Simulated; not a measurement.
# ZnO4: from a guess to a relaxed structure, part 3 of 4

Aim: relax a trial structure of ZnO4 and see where it ends.

DFT PBE, scalar-relativistic, plane waves, PAW. The steps go on from the part before.

**6. Full relaxation**

The end of the coarse run is made exact in the group found at a tolerance of 0.06 Å and reduced to its primitive cell.

input.yaml

```yaml
crystal:
  lattice:
    - [-2.3505988439, 2.3505988439, 2.3505988439]
    - [2.3505988439, -2.3505988439, 2.3505988439]
    - [2.3505988439, 2.3505988439, -2.3505988439]
  atoms:
    - { symbol: Zn, position: [0.0, 0.0, 0.0], spin: 0.15 }
    - { symbol: O, position: [0.5, 0.5, 0.5], spin: 1.2 }
    - { symbol: O, position: [0.5, 0.0, 0.0], spin: 1.2 }
    - { symbol: O, position: [0.0, 0.0, 0.5], spin: 1.2 }
    - { symbol: O, position: [0.0, 0.5, 0.0], spin: 1.2 }
basis:
  ecutwfc: 420
kpoints:
  mp_grid: { grid: [12, 12, 12] }
hamiltonian:
  xc: pbe
scf:
  occupations: { method: gaussian, width: 0.1 }
output:
  forces: true
  stress: true
  eigenvalues: true
  populations: true
  write_density: true
  write_potential: true
  elf: true
  volumetric_format: npy
magnetization:
  spin_polarized: true
relax:
  adjacent_minimum: "off"
  f_tol: 0.01
  max_steps: 80
  cell: { stress_tol: 0.05 }
```

Launch:

```
dft run input.yaml --threads 1 --pin off --max-ram 2560MiB --backend cpu --events-out ev --progress --plain --runs-dir out
```

Output:

```text
Warning: RAYON_NUM_THREADS=1 ignored (pool sized by the plan → 1); use --threads N
[... 9 set-up lines as earlier in the session ...]
Crystal: 5 atoms, lattice volume = 51.951 Å³
Basis set: ecut = 420 eV, 959 PW (Γ), exchange–correlation on 60×60×60 points (8 copies of the dense FFT grid, shifted against one another)
Bands: 26, of which v1, the nominal top of the filled ones, is band 18 counted from 1 (17 counted from 0)
Symmetry: 48 space group operations
Space group: Im-3m (ITA 229), of the structure as read, at distance tolerance 3.7e-5 Å
Magnetic group: BNS 229.140 (UNI 1642), of the structure as read, at distance tolerance 3.7e-5 Å
k-points: 72 of 1728
[... 5 set-up lines as earlier in the session ...]
Initial density: superposition of atomic densities (chi_scale 0.1, normalization cell, long waves kept (reshape's long-wave potential 0.01 eV rms))
Starting moments: Σ|m| = 4.95 μB on 5 of 5 sites
[... 2 set-up lines as earlier in the session ...]
SCF iter   1: F=—  HF=-5574.441818 eV  |F-HF|=—  |Δ(HF+E_count)|=         —  Δρ=3.77e-2 (↑2.86e-2 ↓3.77e-2)  dr2=1.17e0  dr2_m=6.28e-2  M=4.357 μB ∫|m|=4.395 μB  β_m=0.30  ethr=3.10e-3  ⟨swp⟩=5.0  Hψ=15690  notcnv=0
preconditioner: auto → Kerker (q_TF=auto, 2.567 Å⁻¹)  [metal: Δε(μ)=0.004 eV  Ē_g=15.311 eV  σ=0.100 eV  W_gap=0.02  n_scr=12 (ndim 8)  ℏωp=30.9 eV  f_vac=0.021  D(μ)=4.22/eV (n_scr^D=54)]
spin=Collinear: Kerker preconditioning applied to the charge; magnetization (m = ρ↑ − ρ↓) channel mixes plain (no charge-response kernel on spin).
SCF iter   2: F=—  HF=-5574.255841 eV  |F-HF|=—  |Δ(HF+E_count)|=   1.86e-1  Δρ=1.88e-2 (↑1.55e-2 ↓1.88e-2)  dr2=2.39e-1  dr2_m=4.69e-2  M=4.412 μB ∫|m|=4.454 μB  β_m=0.30  ethr=3.10e-3  ⟨swp⟩=2.3  Hψ=7356  notcnv=0  defer=348
SCF iter   3: F=—  HF=-5574.245665 eV  |F-HF|=—  |Δ(HF+E_count)|=   1.02e-2  Δρ=1.05e-2 (↑1.04e-2 ↓1.05e-2)  dr2=2.84e-2  dr2_m=3.95e-2  M=4.434 μB ∫|m|=4.482 μB  β_m=0.30  ethr=6.65e-4  ⟨swp⟩=2.0  Hψ=5141  notcnv=0  defer=385
SCF iter   4: F=—  HF=-5574.282222 eV  |F-HF|=—  |Δ(HF+E_count)|=   3.66e-2  Δρ=8.73e-3 (↑8.73e-3 ↓6.42e-3)  dr2=3.31e-3  dr2_m=2.65e-2  M=4.433 μB ∫|m|=4.486 μB  β_m=0.30  ethr=7.90e-5  ⟨swp⟩=2.0  Hψ=6599  notcnv=0  defer=385
SCF iter   5: F=—  HF=-5574.291608 eV  |F-HF|=—  |Δ(HF+E_count)|=   9.39e-3  Δρ=8.37e-3 (↑8.37e-3 ↓7.41e-3)  dr2=2.31e-2  dr2_m=2.04e-2  M=4.444 μB ∫|m|=4.502 μB  β_m=1.00  ethr=9.19e-6  ⟨swp⟩=2.0  Hψ=6062  notcnv=0  defer=385
SCF iter   6: F=—  HF=-5574.297004 eV  |F-HF|=—  |Δ(HF+E_count)|=   5.40e-3  Δρ=2.65e-3 (↑2.65e-3 ↓2.46e-3)  dr2=1.37e-3  dr2_m=2.59e-3  M=4.473 μB ∫|m|=4.543 μB  β_m=0.30  ethr=9.19e-6  ⟨swp⟩=2.0  Hψ=7504  notcnv=0  defer=384
SCF iter   7: F=—  HF=-5574.301759 eV  |F-HF|=—  |Δ(HF+E_count)|=   4.75e-3  Δρ=2.60e-3 (↑2.60e-3 ↓2.50e-3)  dr2=9.57e-4  dr2_m=2.80e-3  M=4.499 μB ∫|m|=4.570 μB  β_m=0.30  ethr=3.81e-6  ⟨swp⟩=2.0  Hψ=5496  notcnv=0  defer=384
SCF iter   8: F=—  HF=-5574.305203 eV  |F-HF|=—  |Δ(HF+E_count)|=   3.44e-3  Δρ=2.75e-3 (↑2.44e-3 ↓2.75e-3)  dr2=4.07e-4  dr2_m=3.00e-3  M=4.528 μB ∫|m|=4.599 μB  β_m=0.30  ethr=2.66e-6  ⟨swp⟩=2.0  Hψ=5120  notcnv=0  defer=384
SCF iter   9: F=—  HF=-5574.307363 eV  |F-HF|=—  |Δ(HF+E_count)|=   2.16e-3  Δρ=2.64e-3 (↑2.47e-3 ↓2.64e-3)  dr2=2.26e-4  dr2_m=3.00e-3  M=4.555 μB ∫|m|=4.626 μB  β_m=0.30  ethr=1.13e-6  ⟨swp⟩=2.3  Hψ=5236  notcnv=0  defer=384
SCF iter  10: F=—  HF=-5574.308879 eV  |F-HF|=—  |Δ(HF+E_count)|=   1.52e-3  Δρ=2.58e-3 (↑2.32e-3 ↓2.58e-3)  dr2=1.06e-4  dr2_m=2.84e-3  M=4.579 μB ∫|m|=4.651 μB  β_m=0.30  ethr=6.29e-7  ⟨swp⟩=2.0  Hψ=5821  notcnv=0  defer=384
SCF iter  11: F=—  HF=-5574.310005 eV  |F-HF|=—  |Δ(HF+E_count)|=   1.13e-3  Δρ=2.61e-3 (↑2.61e-3 ↓2.43e-3)  dr2=1.27e-4  dr2_m=2.98e-3  M=4.607 μB ∫|m|=4.680 μB  β_m=0.30  ethr=2.93e-7  ⟨swp⟩=2.4  Hψ=6025  notcnv=0  defer=384
SCF iter  12: F=—  HF=-5574.310858 eV  |F-HF|=—  |Δ(HF+E_count)|=   8.53e-4  Δρ=2.56e-3 (↑2.56e-3 ↓2.35e-3)  dr2=6.07e-5  dr2_m=2.85e-3  M=4.633 μB ∫|m|=4.705 μB  β_m=1.00  ethr=2.93e-7  ⟨swp⟩=2.1  Hψ=5934  notcnv=0  defer=384
SCF iter  13: F=—  HF=-5574.311853 eV  |F-HF|=—  |Δ(HF+E_count)|=   9.95e-4  Δρ=1.78e-3 (↑1.78e-3 ↓1.60e-3)  dr2=6.59e-5  dr2_m=1.34e-3  M=4.693 μB ∫|m|=4.767 μB  β_m=1.00  ethr=1.69e-7  ⟨swp⟩=2.2  Hψ=6223  notcnv=0  defer=384
SCF iter  14: F=—  HF=-5574.312774 eV  |F-HF|=—  |Δ(HF+E_count)|=   9.20e-4  Δρ=1.36e-3 (↑1.35e-3 ↓1.36e-3)  dr2=2.77e-4  dr2_m=7.77e-4  M=4.740 μB ∫|m|=4.815 μB  β_m=1.00  ethr=1.69e-7  ⟨swp⟩=2.0  Hψ=5967  notcnv=0  defer=384
SCF iter  15: F=—  HF=-5574.313648 eV  |F-HF|=—  |Δ(HF+E_count)|=   8.74e-4  Δρ=1.56e-3 (↑1.56e-3 ↓1.10e-3)  dr2=1.49e-4  dr2_m=8.06e-4  M=4.788 μB ∫|m|=4.864 μB  β_m=1.00  ethr=1.69e-7  ⟨swp⟩=2.0  Hψ=5959  notcnv=0  defer=384
SCF iter  16: F=—  HF=-5574.314631 eV  |F-HF|=—  |Δ(HF+E_count)|=   9.83e-4  Δρ=1.76e-3 (↑1.76e-3 ↓9.97e-4)  dr2=4.66e-4  dr2_m=7.79e-4  M=4.835 μB ∫|m|=4.911 μB  β_m=0.30  ethr=1.69e-7  ⟨swp⟩=2.0  Hψ=5955  notcnv=0  defer=384
Mixer restart at iter 16: flushing history
spin-set hold released at iteration 16 (site moments' squared step at or under half its running peak, from the soft ceiling on): the magnetisation degrees of freedom join the quasi-Newton model from the next iteration; the mixer history was flushed
SCF iter  17: F=—  HF=-5574.315518 eV  |F-HF|=—  |Δ(HF+E_count)|=   8.87e-4  Δρ=1.74e-3 (↑1.74e-3 ↓1.21e-3)  dr2=2.64e-4  dr2_m=9.67e-4  M=4.855 μB ∫|m|=4.931 μB  β_m=0.43  ethr=1.69e-7  ⟨swp⟩=2.5  Hψ=5612  notcnv=0  defer=384
SCF iter  18: F=—  HF=-5574.317363 eV  |F-HF|=—  |Δ(HF+E_count)|=   1.84e-3  Δρ=1.80e-3 (↑1.80e-3 ↓1.54e-3)  dr2=1.47e-4  dr2_m=1.30e-3  M=4.931 μB ∫|m|=5.009 μB  β_m=0.82  ethr=1.69e-7  ⟨swp⟩=2.5  Hψ=6225  notcnv=0  defer=384
SCF iter  19: F=—  HF=-5574.318738 eV  |F-HF|=—  |Δ(HF+E_count)|=   1.38e-3  Δρ=1.66e-3 (↑1.66e-3 ↓1.47e-3)  dr2=1.19e-4  dr2_m=1.12e-3  M=5.016 μB ∫|m|=5.096 μB  β_m=0.14  ethr=1.69e-7  ⟨swp⟩=2.5  Hψ=6316  notcnv=0  defer=384
SCF iter  20: F=—  HF=-5574.319404 eV  |F-HF|=—  |Δ(HF+E_count)|=   6.66e-4  Δρ=1.48e-3 (↑1.48e-3 ↓1.27e-3)  dr2=4.94e-5  dr2_m=8.89e-4  M=5.069 μB ∫|m|=5.150 μB  β_m=0.20  ethr=1.69e-7  ⟨swp⟩=2.0  Hψ=5947  notcnv=0  defer=384
SCF iter  21: F=—  HF=-5574.320196 eV  |F-HF|=—  |Δ(HF+E_count)|=   7.92e-4  Δρ=8.11e-4 (↑6.58e-4 ↓8.11e-4)  dr2=3.57e-5  dr2_m=2.46e-4  M=5.146 μB ∫|m|=5.229 μB  β_m=0.58  ethr=1.37e-7  ⟨swp⟩=2.6  Hψ=6635  notcnv=0  defer=384
SCF iter  22: F=—  HF=-5574.321482 eV  |F-HF|=—  |Δ(HF+E_count)|=   1.29e-3  Δρ=5.48e-4 (↑5.48e-4 ↓2.55e-4)  dr2=2.10e-5  dr2_m=7.42e-5  M=5.440 μB ∫|m|=5.527 μB  β_m=0.80  ethr=9.90e-8  ⟨swp⟩=3.1  Hψ=8361  notcnv=0  defer=384
SCF iter  23: F=—  HF=-5574.321532 eV  |F-HF|=—  |Δ(HF+E_count)|=   5.02e-5  Δρ=2.24e-4 (↑2.24e-4 ↓1.17e-4)  dr2=6.44e-6  dr2_m=1.31e-5  M=5.415 μB ∫|m|=5.502 μB  β_m=0.90  ethr=5.83e-8  ⟨swp⟩=2.2  Hψ=6808  notcnv=0  defer=385
SCF iter  24: F=—  HF=-5574.321542 eV  |F-HF|=—  |Δ(HF+E_count)|=   1.01e-5  Δρ=5.52e-5 (↑5.52e-5 ↓4.21e-5)  dr2=3.97e-7  dr2_m=1.08e-6  M=5.410 μB ∫|m|=5.497 μB  β_m=0.95  ethr=1.79e-8  ⟨swp⟩=2.0  Hψ=5894  notcnv=0  defer=385
SCF iter  25: F=—  HF=-5574.321544 eV  |F-HF|=—  |Δ(HF+E_count)|=   1.79e-6  Δρ=1.36e-5 (↑1.36e-5 ↓1.09e-5)  dr2=1.50e-7  dr2_m=7.42e-9  M=5.403 μB ∫|m|=5.490 μB  β_m=0.97  ethr=1.10e-9  ⟨swp⟩=2.5  Hψ=6225  notcnv=0  defer=385
SCF iter  26: F=-5574.321544 eV  HF=-5574.321544 eV  |F-HF|=3.04e-9  |Δ(HF+E_count)|=  7.55e-11  Δρ=2.84e-6 (↑2.05e-6 ↓2.84e-6)  dr2=4.28e-9  dr2_m=1.38e-9  M=5.403 μB ∫|m|=5.490 μB  ethr=2.78e-10  ⟨swp⟩=11.5  Hψ=22477  notcnv=0
SCF 1 converged in 26 iterations: F = -5574.321544 eV  dr2 = 4.28e-9
relax step   1: F+E_penalty+E_count = -5574.32154375 eV  Δ(F+E_penalty+E_count) = +0.000e0 eV  max|allowed force component| = 4.797e-30 eV/Å  Δτ_max = 0.0000 Å  P = +11.381 GPa  Ω = 51.951 Å³  (26 SCF iters, dr2 threshold 1.00e-7 eV, accepted)
[... from here on, the SCF cycles and remarks between the steps are left out ...]
relax step   2: F+E_penalty+E_count = -5574.45199495 eV  Δ(F+E_penalty+E_count) = -1.305e-1 eV  max|allowed force component| = 5.385e-29 eV/Å  Δτ_max = 0.0000 Å  P = +7.484 GPa  Ω = 54.310 Å³  energy of the carried Pulay correction = -1.549e-2 eV  (9 SCF iters, dr2 threshold 5.00e-7 eV, accepted)
relax step   3: F+E_penalty+E_count = -5574.47934562 eV  Δ(F+E_penalty+E_count) = -2.735e-2 eV  max|allowed force component| = 4.779e-30 eV/Å  Δτ_max = 0.0000 Å  P = -3.241 GPa  Ω = 59.493 Å³  energy of the carried Pulay correction = -4.722e-2 eV  (8 SCF iters, dr2 threshold 5.00e-7 eV, accepted)
relax step   4: F+E_penalty+E_count = -5574.50735896 eV  Δ(F+E_penalty+E_count) = -2.801e-2 eV  max|allowed force component| = 5.936e-30 eV/Å  Δτ_max = 0.0000 Å  P = -0.184 GPa  Ω = 57.826 Å³  energy of the carried Pulay correction = -3.734e-2 eV  (7 SCF iters, dr2 threshold 5.00e-7 eV, accepted)
relax step   5: F+E_penalty+E_count = -5574.50800072 eV  Δ(F+E_penalty+E_count) = -6.418e-4 eV  max|allowed force component| = 2.090e-30 eV/Å  Δτ_max = 0.0000 Å  P = +0.005 GPa  Ω = 57.728 Å³  energy of the carried Pulay correction = -3.675e-2 eV  (5 SCF iters, dr2 threshold 8.48e-8 eV, accepted)
relax step   6: F+E_penalty+E_count = -5574.57102645 eV  Δ(F+E_penalty+E_count) = -6.303e-2 eV  max|allowed force component| = 5.016e-30 eV/Å  Δτ_max = 0.0000 Å  P = +1.576 GPa  Ω = 57.728 Å³  stress off target by 1.58e0 GPa  SCF on the basis re-selected at this cell (its energy is not comparable with the rows above)  (8 SCF iters)
relax step   7: F+E_penalty+E_count = -5574.57068714 eV  Δ(F+E_penalty+E_count) = +3.393e-4 eV  max|allowed force component| = 3.234e-30 eV/Å  Δτ_max = 0.0000 Å  P = +0.265 GPa  Ω = 58.543 Å³  energy of the carried Pulay correction = -4.982e-3 eV  (6 SCF iters, dr2 threshold 5.00e-7 eV, accepted)
relax step   8: F+E_penalty+E_count = -5574.56908683 eV  Δ(F+E_penalty+E_count) = +1.600e-3 eV  max|allowed force component| = 2.735e-30 eV/Å  Δτ_max = 0.0000 Å  P = -0.138 GPa  Ω = 58.807 Å³  energy of the carried Pulay correction = -6.686e-3 eV  (5 SCF iters, dr2 threshold 1.76e-7 eV, accepted)
relax step   9: F+E_penalty+E_count = -5574.56971698 eV  Δ(F+E_penalty+E_count) = -6.301e-4 eV  max|allowed force component| = 1.515e-29 eV/Å  Δτ_max = 0.0000 Å  P = -0.001 GPa  Ω = 58.717 Å³  energy of the carried Pulay correction = -6.096e-3 eV  (4 SCF iters, dr2 threshold 4.78e-8 eV, accepted)
relax step  10: F+E_penalty+E_count = -5574.57589582 eV  Δ(F+E_penalty+E_count) = -6.179e-3 eV  max|allowed force component| = 1.799e-29 eV/Å  Δτ_max = 0.0000 Å  P = +0.054 GPa  Ω = 58.717 Å³  stress off target by 5.43e-2 GPa  SCF on the basis re-selected at this cell (its energy is not comparable with the rows above)  (8 SCF iters)
relax step  11: F+E_penalty+E_count = -5574.57569549 eV  Δ(F+E_penalty+E_count) = +2.003e-4 eV  max|allowed force component| = 2.077e-30 eV/Å  Δτ_max = 0.0000 Å  P = +0.001 GPa  Ω = 58.752 Å³  energy of the carried Pulay correction = -2.065e-4 eV  (5 SCF iters, dr2 threshold 7.36e-9 eV, accepted)
relax step  12: F+E_penalty+E_count = -5574.57590721 eV  Δ(F+E_penalty+E_count) = -2.117e-4 eV  max|allowed force component| = 2.564e-30 eV/Å  Δτ_max = 0.0000 Å  P = +0.002 GPa  Ω = 58.752 Å³  stress off target by 1.77e-3 GPa  SCF on the basis re-selected at this cell (its energy is not comparable with the rows above)  (6 SCF iters)
basis re-selected at this cell: Δ(F+E_penalty+E_count) = -2.117e-4 eV, ΔP = +0.001 GPa vs the last step (what re-selecting the basis moved, of the pressure what is left beyond the Pulay correction that the steps carried, after the strain that the cell walked since its last selection, with what the two solves' SCF thresholds leave and, on support functions, any second-order correction that the steps lacked; it is no measure of the basis error at this ecutwfc). This SCF's stress stands 1.77e-3 GPa from its target on what of the cell is left free (relax.cell.stress_tol is 5.00e-2 GPa) and its largest allowed force component is 2.56e-30 eV/Å (relax.f_tol is 1.00e-2 eV/Å): within both
SCF converged after 6 iterations
Magnetization: 6.0000 μB (21.0000 up, 15.0000 down)
Absolute magnetization: 6.1304 μB (∫|ρ↑−ρ↓|, with the PAW one-centre terms)
Spin contamination: 0.0281 ħ² per cell (⟨S²⟩ above its minimum at these occupations)
Per-site moments (μB) at R_I (Å): [(0.1322238503869979, 0.8748691431677473), (1.3802493834101914, 0.8748691431677473), (1.3802493834101925, 0.8748691431677473), (1.3802493834101932, 0.8748691431677473), (1.380249383410192, 0.8748691431677473)]
Free energy (F): -5574.575907 eV
Harris-Foulkes:  -5574.575907 eV  (|F-HF|=5.46e-12)
Internal energy: -5574.566613 eV  (E = F + TS)
E sigma→0 (E₀):  -5574.571260 eV
Entropy (-TS):   -0.009294 eV (-1.859 meV/atom)
Fermi energy:    3.016266 eV
--- Per-component energies (eV) ---
  E_band       = -114.379535
  E_kinetic    = 803.336423
  E_local      = -3223.994575  (includes V_loc(G=0)·N_el)
  E_nonlocal   = 814.994231
  E_hartree    = 1222.695678
  E_xc         = -421.615542
  E_vxc        = -414.237660  (∫ρ·V_xc dr)
  E_paw        = -2459.007316  (= ΣΔE_a)
  E_vpaw       = -539.878119  (= ΣTr[D̂ρ^β])
  E_aug_tail   = 0.008581  (compensation charges beyond the density's cutoff)
  E_ewald      = -2310.984094
  E_smearing   = -0.009294  (= −TS)
  E_closure    = 0.000000  (closes the sum)
  Σ components = -5574.575907   (vs F -5574.575907, Δ=0.00e0)
--- Forces (eV/Å), atoms counted from 1 ---
  atom   1  Zn     0.00000000    -0.00000000     0.00000000
  atom   2  O      0.00000000    -0.00000000    -0.00000000
  atom   3  O      0.00000000    -0.00000000    -0.00000000
  atom   4  O      0.00000000    -0.00000000     0.00000000
  atom   5  O      0.00000000    -0.00000000     0.00000000
  max |Σ_I F_I| component: 2.07e-29 eV/Å
--- Stress (GPa, compression-positive) ---
        0.001767       0.000000       0.000000
        0.000000       0.001767      -0.000000
        0.000000       0.000000       0.001767
  P = ⅓ Tr σ = 0.0018 GPa (0.018 kbar)
--- Band table (eV; the first three rows and the last of 144) ---
  k-point 0 ↑: bands = ["-16.2767", "-14.1325", "-14.1325", "-14.1325", "-1.9218", "-1.9218", "-1.9218", "-1.8481", "-1.8481", "-1.6398", "-1.6398", "-1.6398", "-0.8673", "-0.8673", "-0.8673", "1.8493", "1.8493", "1.8493", "2.3041", "2.7468", "2.7468", "7.6301", "13.5759", "14.9873", "14.9873", "19.1735"]
[... 3 lines left out ...]
--- Relaxed structure (9 steps of the walk, 9 accepted, 3 SCFs on fresh bases) ---
  F+E_penalty+E_count = -5574.57590721 eV   max|allowed force component| = 2.564e-30 eV/Å   (the final SCF, on the basis selected at the relaxed cell)
  cell:  # Å, volume = 58.7524 Å³
    - [-2.448998474247739, 2.448998474247739, 2.448998474247739]
    - [2.448998474247739, -2.448998474247739, 2.448998474247739]
    - [2.448998474247739, 2.448998474247739, -2.448998474247739]
  atoms:
    - { symbol: Zn, position: [1.0540414553513945e-35, 1.920318441081189e-36, 1.4082335233593446e-35] }
    - { symbol: O, position: [0.5, 0.5, 0.5] }
    - { symbol: O, position: [0.5, 0.0, 0.0] }
    - { symbol: O, position: [0.0, 0.0, 0.5] }
    - { symbol: O, position: [0.0, 0.5, 0.0] }
--- Löwdin populations: 5 sites ---
  site symbol       q [e]    m [muB]
     0     Zn     10.3791     0.0702
     1      O      6.3736     1.4924
     2      O      6.3736     1.4924
     3      O      6.3736     1.4924
     4      O      6.3736     1.4924
  spilling = 0.003509 (of n_electrons = 36.000000)
```

Wall time 5.2 min (1 thread of AMD EPYC (Zen 3), shared host); peak memory 0.48 GiB.

Step by step:

| step | E - E(step 1) (eV/cell) | largest force component (eV/Å) | pressure (GPa) | volume (Å³) |
| --- | --- | --- | --- | --- |
| 1 | 0.0000 | 0.0000 | 11.38 | 51.95 |
| 2 | -0.1305 | 0.0000 | 7.48 | 54.31 |
| 3 | -0.1578 | 0.0000 | -3.24 | 59.49 |
| 4 | -0.1858 | 0.0000 | -0.18 | 57.83 |
| 5 | -0.1865 | 0.0000 | 0.00 | 57.73 |
| 6 | -0.2495 | 0.0000 | 1.58 | 57.73 |
| 7 | -0.2491 | 0.0000 | 0.27 | 58.54 |
| 8 | -0.2475 | 0.0000 | -0.14 | 58.81 |
| 9 | -0.2482 | 0.0000 | 0.00 | 58.72 |
| 10 | -0.2544 | 0.0000 | 0.05 | 58.72 |
| 11 | -0.2542 | 0.0000 | 0.00 | 58.75 |
| 12 | -0.2544 | 0.0000 | 0.00 | 58.75 |

Step 1 is the start. Steps 6, 10, 12 each repeat the geometry before them on a plane-wave basis chosen anew, so the energy can jump there without any move. The walk judges its steps with a correction for the finite basis (Pulay term) that this column leaves out, so accepted steps can climb here and lower ones be refused.

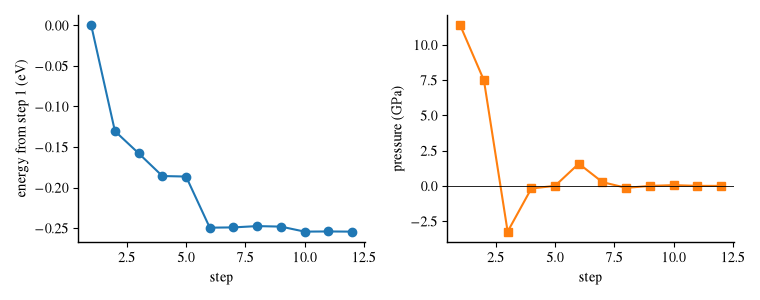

Energy and pressure along the relaxation.

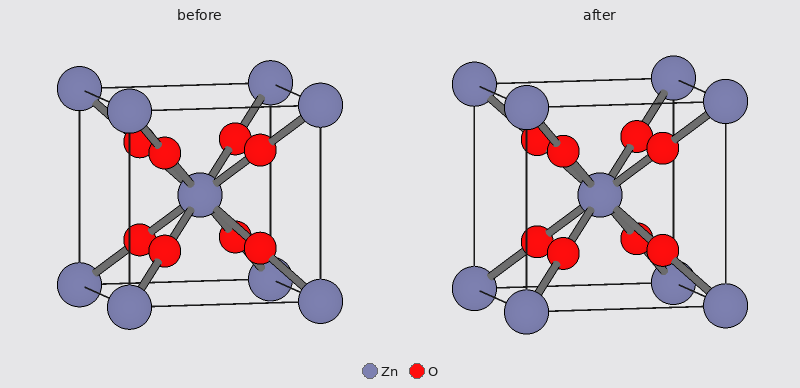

Before and after, at one scale.

Lengths and angles in the start's conventional setting:

|  | before | after | change |
| --- | --- | --- | --- |
| a (Å) | 4.701 | 4.898 | +4.2 % |
| b (Å) | 4.701 | 4.898 | +4.2 % |
| c (Å) | 4.701 | 4.898 | +4.2 % |
| volume (Å³/atom) | 10.39 | 11.75 | +13.1 % |
| shortest distance (Å) | 2.036 | 2.121 | +4.2 % |
| space group (0.01 Å) | Im-3m | Im-3m | same |

Forces and stress were held to the start's 48 operations: a distortion of lower symmetry was not tested.

By site:

```tsv
atom	moment in the atom's sphere (μB)	Löwdin electrons
Zn1	0.13	10.38
O2	1.38	6.37
O3	1.38	6.37
O4	1.38	6.37
O5	1.38	6.37
```

The maps below are laid out on this run's own conventional cell (a, b, c = 4.898, 4.898, 4.898 Å).

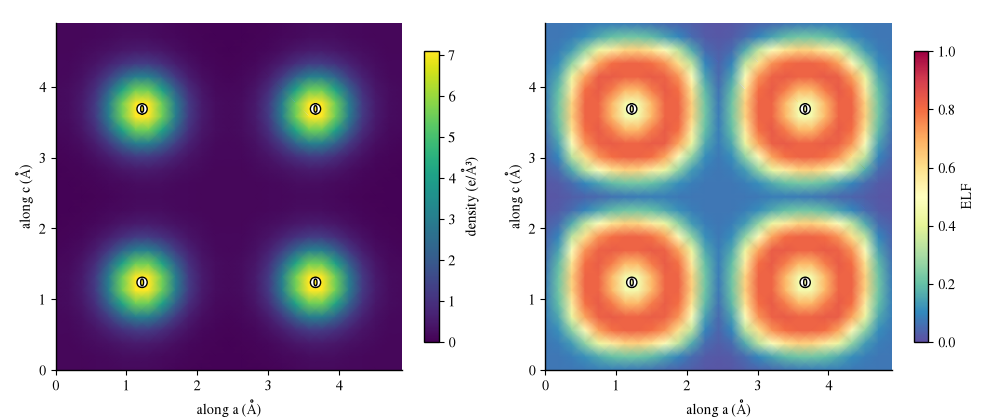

Density (left) and ELF (right) in a lattice plane of the grid's cell (edges 4.90 and 4.90 Å, at 0.250 of the third edge), which holds O. Only atoms in the plane are labelled. Both are smooth fields of the valence electrons: close to the nuclei they are not physical.

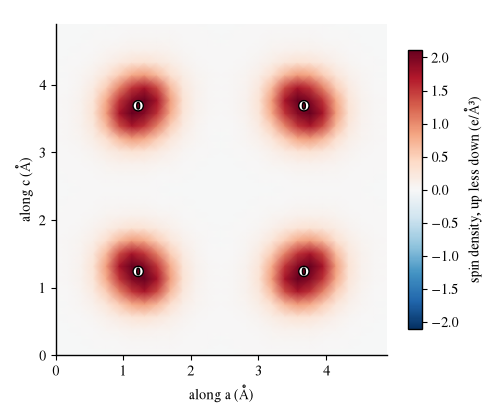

Spin density in a lattice plane of the grid's cell (edges 4.90 and 4.90 Å, at 0.250 of the third edge), which holds O.

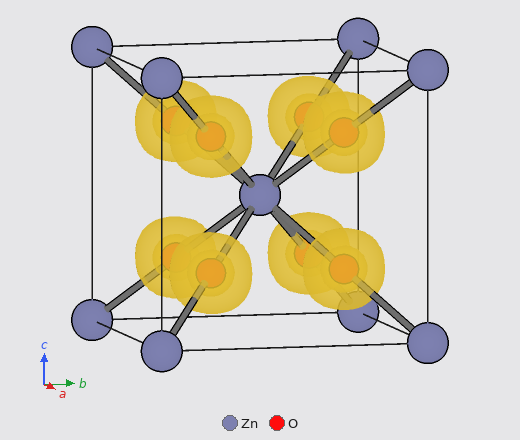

Surface of ELF = 0.78, drawn in one cell.

The highest ELF values outside the cores: 0.84 in the shell around O, 0.6 Å from O.

(Part 3 of 4 ends here.)
